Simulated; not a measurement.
A series of calculations on C₂H₈OSi

Part 1: Relaxation

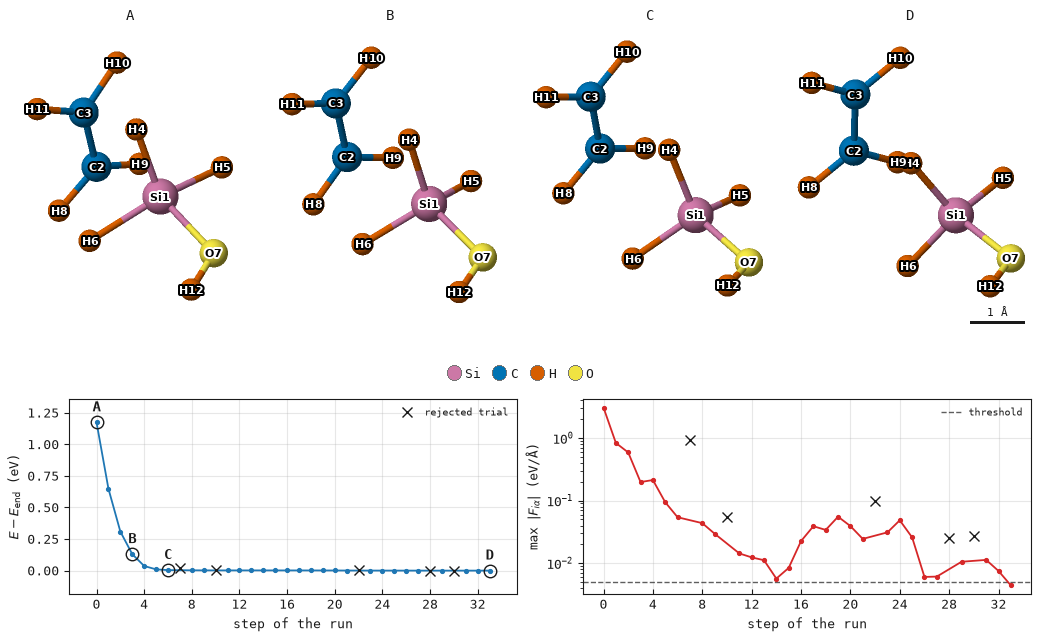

Frames of a relaxation of C₂H₈OSi (started from a transition state, displaced along its imaginary mode), marked on the history of the run. The picture is a ball-and-stick view, seen from a free direction.

The calculation used RKS PBE0-D4/def2-TZVP. Set-up: force threshold 0.005 eV/Å; at most 200 steps.

What happens along the run?

Answer. The atom that moves furthest after the best rigid fit is H6 (1.02 Å). Largest moves by element: H 1.02 Å, O 0.63 Å, C 0.59 Å, Si 0.55 Å. Some distances before and after: Si1–C2 2.393 → 3.440 Å, Si1–C3 2.440 → 3.439 Å, Si1–H6 1.569 → 1.488 Å, Si1–H5 1.553 → 1.480 Å. Bond angles that change, for instance: H5–Si1–H6 150.4° → 110.6°, H6–Si1–O7 96.9° → 111.0°, H5–Si1–O7 93.0° → 105.1°. Over 28 accepted moves (33 points after the start) the energy falls by 1.173 eV. Largest force component: 3.1 eV/Å at the start, 0.0044 eV/Å at the end. The line search rejected the trial steps at points 7, 10, 22, 28, 30 of the run, counted from 0. From step 0 to 3: H4 moves most (0.53 Å), energy −1.043 eV. From step 3 to 6: H12 moves most (0.44 Å), energy −0.126 eV. From step 6 to 33: H atoms move most (0.43 Å), energy −0.004 eV.

```tsv
step	E − E(0), eV	largest force component, eV/Å	note
0	0.0000	3.0670	
1	-0.5256	0.8363	
2	-0.8646	0.5888	
3	-1.0433	0.1980	
4	-1.1368	0.2135	
5	-1.1635	0.0942	
6	-1.1694	0.0543	
7	-1.1534	0.9315	rejected
8	-1.1710	0.0436	
9	-1.1715	0.0296	
10	-1.1714	0.0547	rejected
11	-1.1717	0.0143	
12	-1.1717	0.0124	
14	-1.1717	0.0057	
15	-1.1718	0.0084	
16	-1.1718	0.0225	
17	-1.1719	0.0390	
18	-1.1720	0.0340	
20	-1.1723	0.0392	
21	-1.1727	0.0244	
22	-1.1717	0.1002	rejected
23	-1.1730	0.0311	
25	-1.1732	0.0258	
26	-1.1733	0.0060	
27	-1.1733	0.0061	
28	-1.1733	0.0253	rejected
29	-1.1734	0.0105	
31	-1.1734	0.0113	
32	-1.1734	0.0075	
33	-1.1734	0.0044
```

Part 2: Relaxation

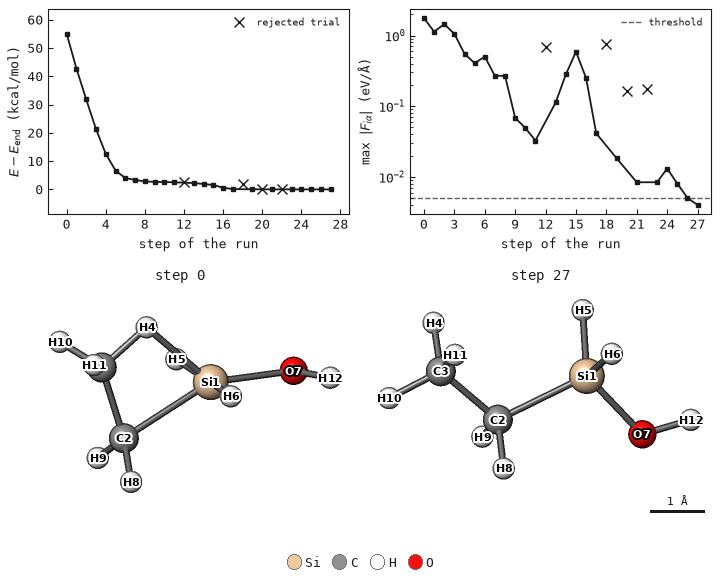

First and last geometry of a relaxation of C2H8OSi (started from a transition state, displaced along its imaginary mode), with the history of the run. The picture is a ball-and-stick view, seen at a tilt.

The calculation used an electronic-structure code, RKS PBE0-D4/def2-TZVP.

The input:
```yaml
crystal:
  periodic: [false, false, false]
  atoms:
    - {symbol: Si, position_ang: [0.520444, 0.663736, -0.366680]}
    - {symbol: C, position_ang: [0.059560, -1.220593, 0.004190]}
    - {symbol: C, position_ang: [-1.160641, -0.544639, 0.501158]}
    - {symbol: H, position_ang: [-1.068919, 0.579936, 0.390394]}
    - {symbol: H, position_ang: [-0.227424, 0.527925, -1.593969]}
    - {symbol: H, position_ang: [0.960396, 0.733037, 1.012673]}
    - {symbol: O, position_ang: [1.508943, 1.888190, -0.976163]}
    - {symbol: H, position_ang: [0.713020, -1.719943, 0.739779]}
    - {symbol: H, position_ang: [-0.028064, -1.827271, -0.906163]}
    - {symbol: H, position_ang: [-2.053356, -0.739237, -0.078740]}
    - {symbol: H, position_ang: [-1.311221, -0.609904, 1.582231]}
    - {symbol: H, position_ang: [2.087361, 2.268664, -0.308810]}
basis:
  gaussian: {orbitals: def2-TZVP}
hamiltonian: {xc: pbe0, dispersion: d4}
relax: {f_tol: 0.005, max_steps: 200}
```

Launched with:
```bash
dft run in.yaml --threads 4 --pin off --events-out ev --progress --plain --max-ram 9574MiB
```

What do the curves and the structures tell?

It converged. H4 moves most after the best rigid fit: 1.45 Å. By element the largest moves are H 1.45 Å, O 1.22 Å, C 0.44 Å, Si 0.37 Å. Some distances before and after: Si1–H4 1.762 → 3.044 Å, Si1–C3 2.245 → 2.831 Å, Si1–C2 1.975 → 1.862 Å, Si1–H5 1.444 → 1.493 Å. Bonds break, among them: Si1–H4 (1.76 → 3.04 Å). Bond angles that change, for instance: H5–Si1–H6 166.1° → 107.0°, C2–Si1–O7 153.7° → 107.3°, Si1–C2–C3 79.6° → 112.9°. Over 23 accepted moves (27 points after the start) the energy falls by 55.1 kcal/mol. The largest force component goes from 1.8 to 0.004 eV/Å. The line search rejected the trial steps at points 12, 18, 20, 22 of the run, counted from 0. Cost: 67 s on 4 threads of Arm Neoverse V1, on a shared host.

Part 3: Reaction

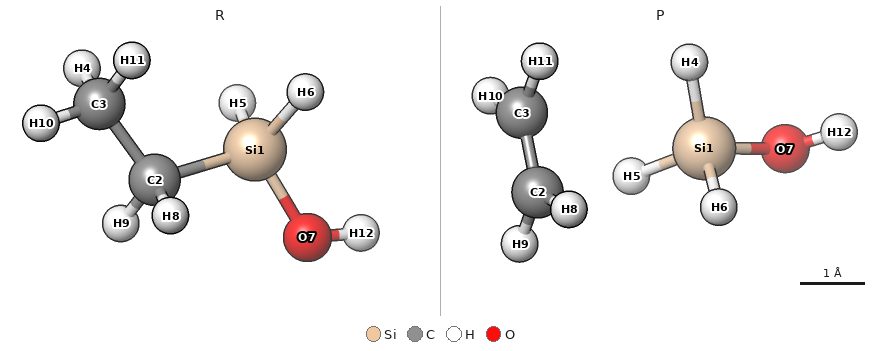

Reactant (R) and product (P) of one elementary step of C2H8OSi. The picture is a ball-and-stick view, seen at a tilt.

Stationary points at PBE0-D4/def2-TZVP, single-point energies with CCSD(T)/CBS, r2SCAN-D4, wB97M-V, B97M-V, CCSD(T), RPA@PBE (def2-TZVPP where no basis is named). The energies are electronic, without zero-point or thermal terms, and both ends are the minima reached downhill from the saddle, with any fragments still in contact. CCSD(T)/CBS stands for a frozen-core estimate: MP2 correlation extrapolated from def2-TZVPP and def2-QZVPP, CCSD(T) minus MP2 from the smaller set.

R:
```xyz
12

Si    0.6664    0.9497   -0.1791
C     0.0030   -0.7874   -0.0880
C    -1.4026   -0.8571    0.5044
H    -2.1171   -0.2801   -0.0888
H    -0.2248    1.8070   -1.0163
H     0.7119    1.5637    1.1814
O     2.1804    0.8643   -0.8340
H     0.7018   -1.3877    0.5043
H     0.0180   -1.2107   -1.0979
H    -1.7693   -1.8853    0.5465
H    -1.4293   -0.4595    1.5225
H     2.6618    1.6830   -0.9550
```

P:
```xyz
12

Si    0.7035    1.2393   -0.4458
C    -0.3686   -1.9325    0.3420
C    -1.4694   -1.2294    0.5611
H    -0.3362    1.5822    0.5625
H     0.0869    0.6246   -1.6421
H     1.6763    0.3040    0.1820
O     1.4610    2.5978   -1.0017
H     0.2982   -2.2129    1.1500
H    -0.0905   -2.2588   -0.6544
H    -2.1370   -0.9503   -0.2470
H    -1.7490   -0.9051    1.5576
H     1.9249    3.1412   -0.3642
```

**Predict the saddle point between them and the barrier.**

Counted by bonded pieces, R holds C₂H₈OSi and P holds C₂H₄ + SiH₄O. From R over the saddle to P, a bond forms: Si1–H4 (3.04 → 1.60 → 1.49 Å). Bonds break: Si1–C2 (1.86 → 2.18 → 3.44 Å), C3–H4 (1.09 → 1.61 → 3.03 Å). The saddle has one imaginary mode, 922i cm⁻¹. With CCSD(T)/CBS the barrier is 3.15 eV from R and 1.76 eV from P, and P lies 1.40 eV above R.

```tsv
level	barrier from R (eV)	barrier from P (eV)	P less R (eV)
CCSD(T)/CBS	3.15	1.76	1.40
r2SCAN-D4	2.90	1.39	1.51
wB97M-V	3.10	1.64	1.45
B97M-V	2.99	1.53	1.46
CCSD(T)	3.15	1.77	1.38
RPA@PBE	3.11	1.79	1.32
```

Against CCSD(T)/CBS, CCSD(T) comes closest on the barrier from R (0.00 eV) and r2SCAN-D4 misses most (−0.25 eV).

Saddle geometry:

```xyz
12

Si    0.4418    0.7459   -0.3361
C    -0.0044   -1.3577    0.0379
C    -1.1525   -0.7207    0.5172
H    -1.0055    0.8669    0.3299
H    -0.1576    0.4524   -1.6574
H     1.0531    0.6463    1.0204
O     1.4455    1.9355   -0.9404
H     0.7250   -1.7312    0.7436
H    -0.0390   -1.8556   -0.9215
H    -2.0591   -0.7128   -0.0777
H    -1.2960   -0.5874    1.5838
H     2.0488    2.3183   -0.2999
```

The saddle point in the same view, with dashed sticks for the bonds that form or break:

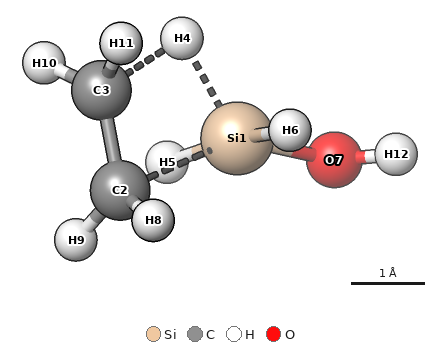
